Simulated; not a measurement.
# Work function of Pb(100) under Sr

PBE in the unnamed code; the work function is that of the covered face.

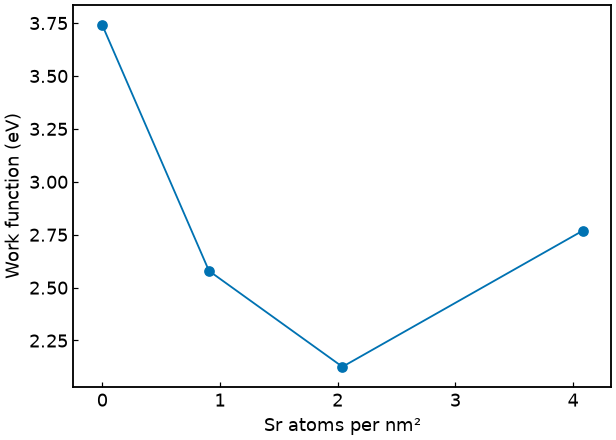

The clean face has 3.74 eV. With Sr the work function falls to 2.13 eV at 2.0 per nm², and then rises again to 2.77 eV. The change per atom is largest for the thinnest layers; as the atoms come closer their dipoles weaken each other. Sr was placed in hollows in every run. Whether layers this dense form on the real surface, or with other sites, isn't tested.

Values given without a source come from calculations.

Wall times in the study that this comes from, which may hold more runs than are used here (unnamed code, PBE, cutoff 420 eV), all on 4 threads of Arm Neoverse V1, shared host:

| run | formula | atoms | k-mesh | wall time |
| --- | --- | --- | --- | --- |
| relaxation of atoms | Pb | 4 | 9×9×1 | 9.6 s |
| relaxation of atoms | SrPb36 | 37 | 3×3×1 | 15 min |
| relaxation of atoms and DOS | SrPb16 | 17 | 5×5×1 | 4 min |
| relaxation of atoms and DOS | SrPb8 | 18 | 5×5×1 | 3.3 min |
